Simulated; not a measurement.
# CaPd (CsCl type): how the settings move a single-point run

How sensitive is a single-point run of CaPd (CsCl type) to its settings? A reference run comes first, then two runs with altered input.

Program: an electronic-structure code. Level of theory: reference: DFT, LDA, all-electron LAPW, scalar-relativistic. These are calculated values, not measurements.

### 1 The structure to begin with

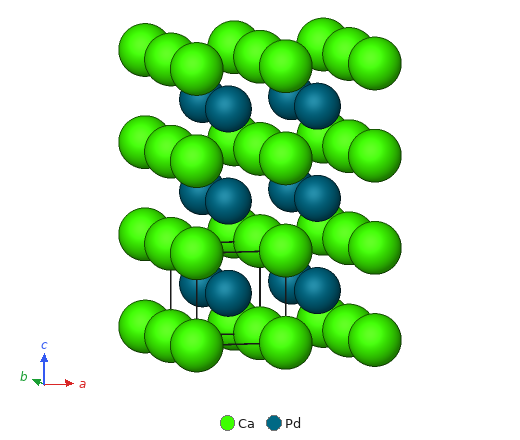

The starting structure, seen slightly off an axis (calcium green, palladium blue). 2×2×3 cells are drawn. Atoms on the faces are drawn again on the opposite ones.

As a file:

```
CELL_PARAMETERS angstrom
3.02790 0.00000 0.00000
0.00000 3.02790 0.00000
0.00000 0.00000 3.02790
ATOMIC_POSITIONS crystal
Ca 0.00000 0.00000 0.00000
Pd 0.50000 0.50000 0.50000
```

### 2 Reference

The input, input.yaml:

```yaml
crystal:
  lattice:
    - [3.0279045181, 0.0, 0.0]
    - [0.0, 3.0279045181, 0.0]
    - [0.0, 0.0, 3.0279045181]
  atoms:
    - { symbol: Ca, position: [0.0, 0.0, 0.0] }
    - { symbol: Pd, position: [0.5, 0.5, 0.5] }
kpoints:
  mp_grid: { grid: [11, 11, 11] }
  band_path:
    path:
      - [0.0, 0.0, 0.0]
      - [0.0, 0.5, 0.0]
      - [0.5, 0.5, 0.0]
      - [0.0, 0.0, 0.0]
      - [0.5, 0.5, 0.5]
      - [0.0, 0.5, 0.0]
      - [0.5, 0.5, 0.5]
      - [0.5, 0.5, 0.0]
    npoints: 8
scf:
  occupations: { method: fermi_dirac, width: 0.05 }
hamiltonian:
  xc: lda
  pseudopotentials: { kind: all_electron, lapw: { basis_error: 0.0005 } }
output:
  forces: true
  stress: true
  eigenvalues: true
  populations: true
```

Launch:

```bash
$ dft run input.yaml --threads 1 --pin off --max-ram 2048MiB --backend cpu --events-out ev --progress --plain --runs-dir out
```

From the output:

```text
[...]
Basis set: ecut = 274.2319941425028 eV, 257 PW (Γ), exchange–correlation at level 2
[...]
k-points: 56 of 1331
[...]
SCF iter   1: F=—  HF=-155652.302204 eV  |F-HF|=—  |Δ(HF+E_count)|=         —  Δρ=1.10e-1  dr2=5.11e0  ethr=1.11e-2  ⟨swp⟩=2.0  Hψ=9500  notcnv=0
preconditioner: auto → Kerker (q_TF=auto, 2.968 Å⁻¹)  [metal: Δε(μ)=0.045 eV  Ē_g=13.010 eV  σ=0.050 eV  W_gap=0.22  n_scr=18 (ndim 8)  ℏωp=29.9 eV  f_vac=0.000  D(μ)=0.76/eV (n_scr^D=6)]
SCF iter   2: F=—  HF=-155653.651368 eV  |F-HF|=—  |Δ(HF+E_count)|=    1.35e0  Δρ=6.11e-2  dr2=1.32e0  ethr=1.11e-2  ⟨swp⟩=3.0  Hψ=4654  notcnv=0
[...]
SCF iter   8: F=—  HF=-155648.695842 eV  |F-HF|=—  |Δ(HF+E_count)|=   4.51e-5  Δρ=1.67e-4  dr2=1.36e-5  ethr=2.09e-7  ⟨swp⟩=2.0  Hψ=4711  notcnv=0
SCF iter   9: F=-155648.695836 eV  HF=-155648.695836 eV  |F-HF|=8.96e-8  |Δ(HF+E_count)|=   6.18e-6  Δρ=1.34e-5  dr2=7.46e-8  ethr=2.96e-8  ⟨swp⟩=2.0  Hψ=4711  notcnv=0
[...]
SCF converged after 9 iterations
Free energy (F): -155648.695836 eV
[...]
E sigma→0 (E₀):  -155648.693703 eV
[...]
Fermi energy:    21.204968 eV
[...]
  P = ⅓ Tr σ = 56.2843 GPa (562.843 kbar)
[...]
```

Run time: 16 s. Hardware: 1 thread of Intel Xeon Platinum 8488C (Sapphire Rapids), shared host; peak memory 0.42 GiB.

### 3 Variant: preconditioner kerker_dos, xc pbe

input.yaml: that of step 2 with these lines changed.

```diff
@@ -23,4 +23,5 @@
   occupations: { method: fermi_dirac, width: 0.05 }
+  mixing: { preconditioner: kerker_dos }
 hamiltonian:
-  xc: lda
+  xc: pbe
   pseudopotentials: { kind: all_electron, lapw: { basis_error: 0.0005 } }
```

Launch:

```bash
$ dft run input.yaml --threads 1 --pin off --max-ram 2048MiB --backend cpu --events-out ev --progress --plain --runs-dir out
```

Standard output:

```text
Ca: projections on atomic orbitals take those of the free atom 1s2 2s2 2p6 3s2 3p6 4s2, of charge +0.00 (hamiltonian.pseudopotentials.projection_atoms)
Pd: projections on atomic orbitals take those of the free atom 1s2 2s2 2p6 3s2 3p6 3d10 4s2 4p6 4d10, of charge +0.00 (hamiltonian.pseudopotentials.projection_atoms)
LAPW: plane waves up to 8.470 Å⁻¹, error target 5.0e-4 eV per atom; small_component_spin mean_spin; Ca in spheres of 1.218 Å, 18 of its electrons in bands, Dirac shells []; Pd in spheres of 1.404 Å, 28 of its electrons in bands, Dirac shells []
Engine: dft
Pseudopotentials: kind: all_electron
Pseudopotential: Ca, LAPW, valence charge 18, Koelling and Harmon's equation, gaussian nucleus
Pseudopotential: Pd, LAPW, valence charge 28, Koelling and Harmon's equation, gaussian nucleus
Functional definition: PBE
  parameter kappa = 0.804
  parameter beta = 0.06672455060314922
  exchange = pbe_x(kappa = kappa, mu = beta*pi^2/3)
  correlation = pbe_c(beta = beta)
Crystal: 2 atoms, lattice volume = 27.760 Å³
Basis set: ecut = 273.3557530185395 eV, 257 PW (Γ), exchange–correlation at level 2
Bands: 28, of which v1, the nominal top of the filled ones, is band 23 counted from 1 (22 counted from 0)
Symmetry: 48 space group operations
Space group: Pm-3m (ITA 221), of the structure as read, at distance tolerance 3.0e-5 Å
k-points: 56 of 1331
Non-local potential: Ca, projectors of the file, none
Non-local potential: Pd, projectors of the file, none
Initial density: superposition of atomic densities (chi_scale 0.1, normalization cell, long waves kept (reshape's long-wave potential 0.00 eV rms))
Initial wavefunctions: plane waves of lowest kinetic energy (no species holds an atomic orbital)
Functional: x = pbe(κ = 0.804, μ = 0.2195149727645171), c = pbe(β = 0.06672455060314922)
iter 1 solved again at ethr=1.05e-2 eV; its pass at ethr=1.00e-1 eV (dr2=4.84e0 eV) is discarded
SCF iter   1: F=—  HF=-155823.521146 eV  |F-HF|=—  |Δ(HF+E_count)|=         —  Δρ=1.07e-1  dr2=4.84e0  ethr=1.05e-2  ⟨swp⟩=2.0  Hψ=9492  notcnv=0
SCF iter   2: F=—  HF=-155825.163357 eV  |F-HF|=—  |Δ(HF+E_count)|=    1.64e0  Δρ=6.57e-2  dr2=1.62e0  ethr=1.05e-2  ⟨swp⟩=3.0  Hψ=4679  notcnv=0
iter 3 solved again at ethr=2.88e-4 eV; its pass at ethr=3.52e-3 eV (dr2=1.33e-1 eV) is discarded
SCF iter   3: F=—  HF=-155820.268419 eV  |F-HF|=—  |Δ(HF+E_count)|=    4.89e0  Δρ=1.78e-2  dr2=1.32e-1  ethr=2.88e-4  ⟨swp⟩=2.0  Hψ=7912  notcnv=0
SCF iter   4: F=—  HF=-155820.096571 eV  |F-HF|=—  |Δ(HF+E_count)|=         —  Δρ=5.02e-3  dr2=6.12e-3  ethr=2.88e-4  ⟨swp⟩=2.0  Hψ=4936  notcnv=0
the basis was enlarged: its passes take 565.4 KiB over the memory plan, 1 of 1 planned eigensolver slots
SCF iter   5: F=—  HF=-155820.095845 eV  |F-HF|=—  |Δ(HF+E_count)|=   7.26e-4  Δρ=1.04e-3  dr2=2.71e-4  ethr=1.33e-5  ⟨swp⟩=2.0  Hψ=4787  notcnv=0
SCF iter   6: F=—  HF=-155820.095873 eV  |F-HF|=—  |Δ(HF+E_count)|=   2.79e-5  Δρ=3.50e-4  dr2=2.14e-5  ethr=5.89e-7  ⟨swp⟩=2.0  Hψ=4712  notcnv=0
SCF iter   7: F=—  HF=-155820.095879 eV  |F-HF|=—  |Δ(HF+E_count)|=   5.99e-6  Δρ=5.64e-5  dr2=5.20e-7  ethr=4.65e-8  ⟨swp⟩=3.0  Hψ=4805  notcnv=0
SCF iter   8: F=—  HF=-155820.095879 eV  |F-HF|=—  |Δ(HF+E_count)|=   4.36e-7  Δρ=4.42e-5  dr2=8.90e-7  ethr=1.13e-9  ⟨swp⟩=3.0  Hψ=4974  notcnv=0
SCF iter   9: F=—  HF=-155820.095878 eV  |F-HF|=—  |Δ(HF+E_count)|=   3.03e-7  Δρ=2.85e-5  dr2=3.79e-7  ethr=1.13e-9  ⟨swp⟩=2.0  Hψ=4711  notcnv=0
SCF iter  10: F=-155820.095878 eV  HF=-155820.095878 eV  |F-HF|=9.02e-9  |Δ(HF+E_count)|=   2.39e-7  Δρ=3.25e-6  dr2=5.40e-9  ethr=8.23e-10  ⟨swp⟩=2.0  Hψ=4711  notcnv=0
SCF 1 converged in 10 iterations: F = -155820.095878 eV  dr2 = 5.40e-9
NSCF: frozen V_eff on 57 k-points
SCF converged after 10 iterations
Free energy (F): -155820.095878 eV
Harris-Foulkes:  -155820.095878 eV  (|F-HF|=9.02e-9)
Internal energy: -155820.091664 eV  (E = F + TS)
E sigma→0 (E₀):  -155820.093771 eV
Entropy (-TS):   -0.004214 eV (-2.107 meV/atom)
Fermi energy:    21.612816 eV
--- Per-component energies (eV) ---
  E_band       = -5766.590139
  E_kinetic    = 161990.212749
  E_xc         = -4916.029312
  E_electrostatic = -312894.275102  (all electrons and nuclei)
  E_smearing   = -0.004214  (= −TS)
  E_closure    = 0.000000  (closes the sum)
  E_atoms      = -155815.522672  (free atoms, spherical and without spin; not in F)
  Σ components = -155820.095878   (vs F -155820.095878, Δ=0.00e0)
  Basis errors (estimates in eV, not in F): energy 1.7e-4 per atom: plane waves 1.5e-4 (7.5e-5 summed), levels above the bands 1.1e-71, relativity 2.5e-8, radial functions 2.9e-5, core shells 2.9e-8; eigenvalues (radial functions only) 6.6e-7; not estimated: angular momenta, meshes, grids; target (lapw.basis_error) 5.0e-4; muffin-tin radii Ca 1.218 Å, Pd 1.404 Å
--- Forces (eV/Å), atoms counted from 1 ---
  atom   1  Ca    -0.00000000     0.00000000     0.00000000
  atom   2  Pd    -0.00000000     0.00000000    -0.00000000
  max |Σ_I F_I| component: 6.05e-30 eV/Å
--- Stress (GPa, compression-positive) ---
       70.536968      -0.000000       0.000000
       -0.000000      70.536968       0.000000
        0.000000       0.000000      70.536968
  P = ⅓ Tr σ = 70.5370 GPa (705.370 kbar)
--- Band table (eV; the first three rows and the last of 56) ---
  k-point 0: bands = ["-384.6232", "-304.9880", "-304.9880", "-304.9880", "-303.9597", "-303.9597", "-303.9419", "-303.9419", "-303.9419", "-63.8305", "-29.5830", "-29.5830", "-29.5830", "-18.5126", "0.7434", "0.7434", "0.7434", "14.9985", "15.4220", "15.4220", "18.1920", "18.1920", "18.1920", "24.8238", "24.8238", "28.9205", "28.9205", "28.9205"]
  k-point 1: bands = ["-384.6232", "-304.9880", "-304.9880", "-304.9880", "-303.9597", "-303.9597", "-303.9419", "-303.9419", "-303.9419", "-63.8301", "-29.5904", "-29.5824", "-29.5824", "-18.5006", "0.6490", "0.7456", "0.7456", "15.2051", "15.4798", "15.5678", "18.1691", "18.1691", "18.2160", "24.6724", "24.8707", "28.3018", "28.3018", "28.8472"]
  k-point 2: bands = ["-384.6232", "-304.9880", "-304.9880", "-304.9880", "-303.9597", "-303.9597", "-303.9419", "-303.9419", "-303.9419", "-63.8290", "-29.6103", "-29.5807", "-29.5807", "-18.4682", "0.4036", "0.7515", "0.7515", "15.6422", "15.7509", "16.0103", "18.1109", "18.1109", "18.2815", "24.2650", "24.8952", "27.2228", "27.2228", "28.6514"]
  k-point 55: bands = ["-384.6232", "-304.9880", "-304.9880", "-304.9880", "-303.9597", "-303.9597", "-303.9419", "-303.9419", "-303.9419", "-63.8154", "-29.6486", "-29.6484", "-29.6484", "-18.1642", "-0.0408", "-0.0408", "-0.0343", "17.2303", "17.3282", "17.3282", "19.1741", "19.1741", "20.8231", "21.2336", "21.2336", "29.5244", "29.5596", "29.5596"]
--- Löwdin populations: 2 sites ---
  site symbol       q [e]
     0     Ca     19.3105
     1     Pd     45.7005
  spilling = 0.014985 (of n_electrons = 66.000000)
```

It took 17 s on 1 thread of Intel Xeon Platinum 8488C (Sapphire Rapids), shared host; peak memory 0.43 GiB.

Total energies don't compare across a change of functional; the pressure goes from 56.3 to 70.5 GPa. At this fixed cell a higher pressure means that this functional prefers a larger volume than the reference.

### 4 Changed: dr2_threshold 1.0e-05

input.yaml: that of step 2 with these lines changed.

```diff
@@ -23,2 +23,3 @@
   occupations: { method: fermi_dirac, width: 0.05 }
+  convergence: { dr2_threshold: 1.0e-05 }
 hamiltonian:
```

Launch:

```bash
$ dft run input.yaml --threads 1 --pin off --max-ram 2048MiB --backend cpu --events-out ev --progress --plain --runs-dir out
```

Standard output:

```text
Warning: scf.convergence.dr2_threshold = 1e-5 eV is looser than this run's default, which is 1e-7 eV or tighter. The error in the forces grows as the threshold's square root, so leave the key out unless less accurate forces are enough
Warning: output.stress: scf.convergence.dr2_threshold = 1e-5 eV is looser than the 1e-7 eV advised for a printed stress on datasets or a basis made for the crystal, by an estimate of what a threshold leaves in their stress. Set scf.convergence.dr2_threshold to 1e-7 eV or tighter
Ca: projections on atomic orbitals take those of the free atom 1s2 2s2 2p6 3s2 3p6 4s2, of charge +0.00 (hamiltonian.pseudopotentials.projection_atoms)
Pd: projections on atomic orbitals take those of the free atom 1s2 2s2 2p6 3s2 3p6 3d10 4s2 4p6 4d10, of charge +0.00 (hamiltonian.pseudopotentials.projection_atoms)
LAPW: plane waves up to 8.484 Å⁻¹, error target 5.0e-4 eV per atom; small_component_spin mean_spin; Ca in spheres of 1.220 Å, 18 of its electrons in bands, Dirac shells []; Pd in spheres of 1.402 Å, 28 of its electrons in bands, Dirac shells []
[... 4 set-up lines as earlier in the session ...]
Functional definition: SPW92
  exchange = slater_x
  correlation = pw_c
Crystal: 2 atoms, lattice volume = 27.760 Å³
Basis set: ecut = 274.2319941425028 eV, 257 PW (Γ), exchange–correlation at level 2
Bands: 28, of which v1, the nominal top of the filled ones, is band 23 counted from 1 (22 counted from 0)
[... 2 set-up lines as earlier in the session ...]
k-points: 56 of 1331
[... 4 set-up lines as earlier in the session ...]
Functional: x = slater, c = lda
iter 1 solved again at ethr=1.11e-2 eV; its pass at ethr=1.00e-1 eV (dr2=5.11e0 eV) is discarded
SCF iter   1: F=—  HF=-155652.302204 eV  |F-HF|=—  |Δ(HF+E_count)|=         —  Δρ=1.10e-1  dr2=5.11e0  ethr=1.11e-2  ⟨swp⟩=2.0  Hψ=9500  notcnv=0
preconditioner: auto → Kerker (q_TF=auto, 2.968 Å⁻¹)  [metal: Δε(μ)=0.045 eV  Ē_g=13.010 eV  σ=0.050 eV  W_gap=0.22  n_scr=18 (ndim 8)  ℏωp=29.9 eV  f_vac=0.000  D(μ)=0.76/eV (n_scr^D=6)]
SCF iter   2: F=—  HF=-155653.651368 eV  |F-HF|=—  |Δ(HF+E_count)|=    1.35e0  Δρ=6.11e-2  dr2=1.32e0  ethr=1.11e-2  ⟨swp⟩=3.0  Hψ=4654  notcnv=0
preconditioner: auto → Resta (q_TF=auto, 2.968 Å⁻¹)  ε∞=4.8  [insulator: Δε(μ)=0.247 eV  Ē_g=15.341 eV  σ=0.050 eV  W_gap=0.79  n_scr=18 (ndim 8)  ℏωp=29.9 eV  f_vac=0.000  D(μ)=0.08/eV (n_scr^D=0)  ε∞_Penn≈4.8]
iter 3 solved again at ethr=1.04e-4 eV; its pass at ethr=2.86e-3 eV (dr2=4.77e-2 eV) is discarded
SCF iter   3: F=—  HF=-155648.811479 eV  |F-HF|=—  |Δ(HF+E_count)|=    4.84e0  Δρ=1.24e-2  dr2=4.75e-2  ethr=1.04e-4  ⟨swp⟩=2.0  Hψ=7943  notcnv=0
SCF iter   4: F=—  HF=-155648.695997 eV  |F-HF|=—  |Δ(HF+E_count)|=         —  Δρ=5.28e-3  dr2=6.68e-3  ethr=1.03e-4  ⟨swp⟩=2.0  Hψ=4984  notcnv=0
the basis was enlarged: its passes take 554.5 KiB over the memory plan, 1 of 1 planned eigensolver slots
SCF iter   5: F=—  HF=-155648.695883 eV  |F-HF|=—  |Δ(HF+E_count)|=   1.14e-4  Δρ=1.74e-3  dr2=1.08e-3  ethr=1.45e-5  ⟨swp⟩=2.0  Hψ=4711  notcnv=0
SCF iter   6: F=—  HF=-155648.696171 eV  |F-HF|=—  |Δ(HF+E_count)|=   2.88e-4  Δρ=1.12e-3  dr2=6.14e-4  ethr=2.34e-6  ⟨swp⟩=2.0  Hψ=4711  notcnv=0
SCF iter   7: F=—  HF=-155648.695888 eV  |F-HF|=—  |Δ(HF+E_count)|=   2.83e-4  Δρ=4.34e-4  dr2=9.61e-5  ethr=1.34e-6  ⟨swp⟩=2.0  Hψ=4711  notcnv=0
SCF iter   8: F=—  HF=-155648.695842 eV  |F-HF|=—  |Δ(HF+E_count)|=   4.51e-5  Δρ=1.67e-4  dr2=1.36e-5  ethr=2.09e-7  ⟨swp⟩=2.0  Hψ=4711  notcnv=0
SCF iter   9: F=-155648.695836 eV  HF=-155648.695836 eV  |F-HF|=8.93e-8  |Δ(HF+E_count)|=   6.18e-6  Δρ=1.33e-5  dr2=7.46e-8  ethr=2.96e-8  ⟨swp⟩=2.0  Hψ=4711  notcnv=0
SCF 1 converged in 9 iterations: F = -155648.695836 eV  dr2 = 7.46e-8
NSCF: frozen V_eff on 57 k-points
SCF converged after 9 iterations
Free energy (F): -155648.695836 eV
Harris-Foulkes:  -155648.695836 eV  (|F-HF|=8.93e-8)
Internal energy: -155648.691569 eV  (E = F + TS)
E sigma→0 (E₀):  -155648.693703 eV
Entropy (-TS):   -0.004267 eV (-2.134 meV/atom)
Fermi energy:    21.204968 eV
--- Per-component energies (eV) ---
  E_band       = -5776.960397
  E_kinetic    = 161755.061226
  E_xc         = -4741.077970
  E_electrostatic = -312662.674825  (all electrons and nuclei)
  E_smearing   = -0.004267  (= −TS)
  E_closure    = 0.000000  (closes the sum)
  E_atoms      = -155641.594077  (free atoms, spherical and without spin; not in F)
  Σ components = -155648.695836   (vs F -155648.695836, Δ=0.00e0)
  Basis errors (estimates in eV, not in F): energy 1.5e-4 per atom: plane waves 1.3e-4 (6.5e-5 summed), levels above the bands 6.1e-72, relativity 6.8e-9, radial functions 2.8e-5, core shells 3.1e-8; eigenvalues (radial functions only) 6.5e-7; not estimated: angular momenta, meshes, grids; target (lapw.basis_error) 5.0e-4; muffin-tin radii Ca 1.220 Å, Pd 1.402 Å
--- Forces (eV/Å), atoms counted from 1 ---
  atom   1  Ca    -0.00000000     0.00000000     0.00000000
  atom   2  Pd    -0.00000000    -0.00000000    -0.00000000
  max |Σ_I F_I| component: 1.09e-29 eV/Å
--- Stress (GPa, compression-positive) ---
       56.284321      -0.000000       0.000000
       -0.000000      56.284321       0.000000
        0.000000       0.000000      56.284321
  P = ⅓ Tr σ = 56.2843 GPa (562.843 kbar)
--- Band table (eV; the first three rows and the last of 56) ---
  k-point 0: bands = ["-383.5438", "-305.0075", "-305.0075", "-305.0075", "-304.5072", "-304.5072", "-304.4866", "-304.4866", "-304.4866", "-63.9997", "-29.8203", "-29.8203", "-29.8203", "-18.4411", "0.5898", "0.5898", "0.5898", "14.5926", "15.0500", "15.0500", "17.8430", "17.8430", "17.8430", "24.4257", "24.4257", "28.5534", "28.5534", "28.5534"]
  k-point 1: bands = ["-383.5438", "-305.0075", "-305.0075", "-305.0075", "-304.5072", "-304.5072", "-304.4866", "-304.4866", "-304.4866", "-63.9993", "-29.8278", "-29.8197", "-29.8197", "-18.4285", "0.4919", "0.5920", "0.5920", "14.8008", "15.1085", "15.1972", "17.8208", "17.8208", "17.8676", "24.2720", "24.4742", "27.9186", "27.9186", "28.4781"]
  k-point 2: bands = ["-383.5438", "-305.0075", "-305.0075", "-305.0075", "-304.5072", "-304.5072", "-304.4866", "-304.4866", "-304.4866", "-63.9981", "-29.8478", "-29.8180", "-29.8180", "-18.3946", "0.2377", "0.5979", "0.5979", "15.2728", "15.3586", "15.6354", "17.7646", "17.7646", "17.9346", "23.8589", "24.5026", "26.8242", "26.8242", "28.2772"]
  k-point 55: bands = ["-383.5438", "-305.0075", "-305.0075", "-305.0075", "-304.5072", "-304.5072", "-304.4866", "-304.4866", "-304.4866", "-63.9844", "-29.8865", "-29.8863", "-29.8863", "-18.0757", "-0.2202", "-0.2202", "-0.2133", "16.8958", "16.9975", "16.9975", "18.8194", "18.8194", "20.4099", "20.8275", "20.8275", "28.9660", "29.1846", "29.1846"]
--- Löwdin populations: 2 sites ---
  site symbol       q [e]
     0     Ca     19.3047
     1     Pd     45.6898
  spilling = 0.015235 (of n_electrons = 66.000000)
```

Run time: 15 s. Hardware: 1 thread of Intel Xeon Platinum 8488C (Sapphire Rapids), shared host; peak memory 0.43 GiB.

Energy and cycle count are those of the reference, so the change (convergence setting) left the result and the number of cycles as they were.

### 5 Side by side

```
                                 run     ending   energy change  pressure (GPa)  gap (eV)  force (eV/Å)  cycles  time
                           reference  converged               0            56.3      0.00          0.00       9  16 s
1: preconditioner kerker_dos, xc pbe  converged  not comparable            70.5      0.00          0.00      10  17 s
            2: dr2_threshold 1.0e-05  converged    0.0 meV/atom            56.3      0.00          0.00       9  15 s
```

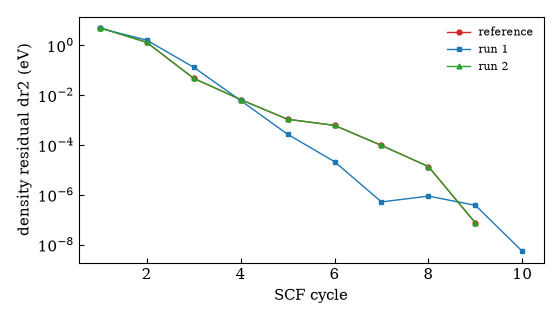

Residual by cycle in the longest SCF loop of each run; runs are numbered as in the table.

«dr2_threshold 1.0e-05» leaves the energy as it was. The structure is not at rest: the sound run finds 56 GPa, so these are no properties of the relaxed crystal. 
